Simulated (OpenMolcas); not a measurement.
# CH3BCl (SMILES C[B]Cl): a chain of runs

Wanted: a series of 17 runs (ROHF/ANO-L-VDZP, CASSCF(9,8)/ANO-L-VDZP, SC-NEVPT2(9,8)/ANO-L-VDZP, SC-NEVPT2(8,8)/ANO-L-VDZP, CASPT2[IPEA 0](9,8)/ANO-L-VDZP, CASPT2(9,8)/ANO-L-VDZP, MC-PDFT[tPBE](9,8)/ANO-L-VDZP, MC-PDFT[tOreLYP](9,8)/ANO-L-VDZP, and more) of CH3BCl. 

The results are computed with OpenMolcas 26.06.

1 further run of the same task is left out (set aside as unsound or not needed).

### Step 1. The system as given

CH3BCl has 6 atoms, charge 0, and is taken as a doublet. SMILES: `C[B]Cl`. The coordinates come from a PBE0-D4/def2-TZVP relaxation.

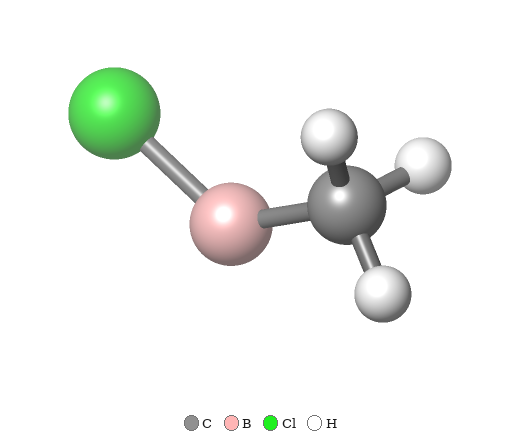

The structure, seen from a chosen angle (carbon grey, boron pink, chlorine green, hydrogen white).

### Step 2. A single-point energy at ROHF/ANO-L-VDZP (RICD fitting, scramble 0.25) (run 1)

File coord.xyz:

```xyz
6

C     -0.289900     0.325200    -0.312400
B      0.195300    -1.059500     0.167700
Cl     1.467800    -1.355700     1.297800
H     -1.073500     0.641700     0.390700
H      0.494200     1.088800    -0.289700
H     -0.752000     0.295400    -1.300400
```

File step1.inp:

```
>>> EXPORT MOLCAS_PRINT=2
&GATEWAY
Coord=coord.xyz
Basis=ANO-L-VDZP
Group=NoSym
RICD
&SEWARD
&SCF
UHF
Spin=2
Scramble=0.25
PrOrbitals=1 1
&RASSCF
FileOrb=$Project.UnaOrb
Spin=2
Nactel=1 0 0
Inactive=15
Ras2=1
OutOrbitals=Canonical
OrbListing=Few
```

Run with:

```bash
$ export MOLCAS_MEM=1860
$ pymolcas step1.inp > step1.log
```

What it wrote (excerpt; [...] marks lines left out):

```text
--- Start Module: gateway ---
[...]
--- Stop Module: gateway /rc=_RC_ALL_IS_WELL_ ---
[...]
      Basis functions           61
[...]
--- Start Module: scf ---
[...]
       Convergence after  16 Iterations
[...]
::    Total SCF energy                               -523.8169608328
[...]
      Total spin, S                                     0.5021987928
[...]
--- Stop Module: scf /rc=_RC_ALL_IS_WELL_ ---
[...]
--- Start Module: rasscf ---
[...]
      Number of active orbitals                  1
[...]
      Spin quantum number                      0.5
[...]
      Active orbitals                            1
[...]
      Number of CSFs                             1
[...]
      Number of root(s) required                 1
[...]
      Convergence after  7 iterations
[...]
      printout of CI-coefficients larger than  0.05 for root  1
      energy=    -523.815561
      conf/sym  1     Coeff  Weight
             1  u   1.00000 1.00000
      Natural orbitals and occupation numbers for root  1
      sym 1:   1.000000
      ************************************************************************************************************************
      *                                                    Final results                                                     *
[...]
::    RASSCF root number  1 Total energy:   -523.81556064
[...]
      Total electronic charge=   31.000000
      Total            charge=   -0.000000
[...]
      Dipole Moment (debye):
      Origin of the operator (angstrom)=    0.7976   -0.8709    0.6930
                   X= -6.8232E-01               Y=  1.1735E+00               Z= -5.9451E-01           Total=  1.4819E+00
      Quadrupole Moment (debye*angstrom):
[...]
--- Stop Module: rasscf /rc=_RC_ALL_IS_WELL_ ---
[...]
```

It took 7.8 s on 1 thread of Intel Xeon Platinum 8259CL at 2.50GHz (Skylake/Cascade Lake), shared host; peak memory 0.084 GiB.

### Step 3. The excited states at CASSCF(9,8)/ANO-L-VDZP (RICD fitting, 3 states averaged) (run 2)

coord.xyz is that of step 2.

File step2.input:

```
* CH3BCl CASSCF
>>> EXPORT MOLCAS_PRINT=2

&GATEWAY
 Coord=coord.xyz
 Basis=ANO-L-VDZP
 Group=NoSym
 RICD

&SEWARD

&RASSCF
 FileOrb=$CurrDir/step1.RasOrb
 Spin=2
 Nactel=9 0 0
 Inactive=11
 Ras2=8
 CIRoot=3 3 1
 OrbListing=Few
```

Run with:

```bash
$ export MOLCAS_MEM=1860
$ pymolcas step2.input > step2.log
```

What it wrote (excerpt; [...] marks lines left out):

```text
--- Start Module: gateway ---
[...]
--- Stop Module: gateway /rc=_RC_ALL_IS_WELL_ ---
[...]
--- Start Module: seward ---
[...]
      Basis functions           61
--- Stop Module: seward /rc=_RC_ALL_IS_WELL_ ---
[...]
--- Start Module: rasscf ---
[...]
      Number of active orbitals                  8
[...]
      Spin quantum number                      0.5
[...]
      Active orbitals                            8
[...]
      Number of CSFs                          2352
[...]
      Number of root(s) required                 3
[...]
      Convergence after 52 iterations
[...]
      printout of CI-coefficients larger than  0.05 for root  1
      energy=    -523.831410
      conf/sym  11111111     Coeff  Weight
             1  2222u000  -0.97929 0.95900
             3  222200u0  -0.08739 0.00764
             5  222u2000  -0.10883 0.01184
[...]
      Natural orbitals and occupation numbers for root  1
      sym 1:   1.998867   1.996205   1.992719   1.982429   0.998663   0.016080   0.002235   0.012802
      Natural orbitals and occupation numbers for root  2
      sym 1:   1.999093   1.989799   1.997122   1.964482   0.037539   1.001344   0.000874   0.009748
      Natural orbitals and occupation numbers for root  3
      sym 1:   1.997589   1.980862   1.977327   1.948552   0.070632   0.028319   0.982562   0.014157
      ************************************************************************************************************************
      *                                                    Final results                                                     *
[...]
::    RASSCF root number  1 Total energy:   -523.83141017
::    RASSCF root number  2 Total energy:   -523.75197460
::    RASSCF root number  3 Total energy:   -523.62079964
[...]
      Total electronic charge=   31.000000
      Total            charge=   -0.000000
[...]
      Dipole Moment (debye):
      Origin of the operator (angstrom)=    0.7976   -0.8709    0.6930
                   X= -2.1968E+00               Y=  5.9854E+00               Z= -3.4423E+00           Total=  7.2457E+00
      Quadrupole Moment (debye*angstrom):
[...]
--- Stop Module: rasscf /rc=_RC_ALL_IS_WELL_ ---
[...]
```

Wall time 15 s (1 thread of Intel Xeon Platinum 8259CL at 2.50GHz (Skylake/Cascade Lake), shared host); peak memory 0.084 GiB.

The roots found:

```
excited state  energy (eV)
            1        2.162
            2        5.731
```

Runs 3 to 16 aren't shown in full; the table further down has their settings and results.

[end of part 1 of 2]
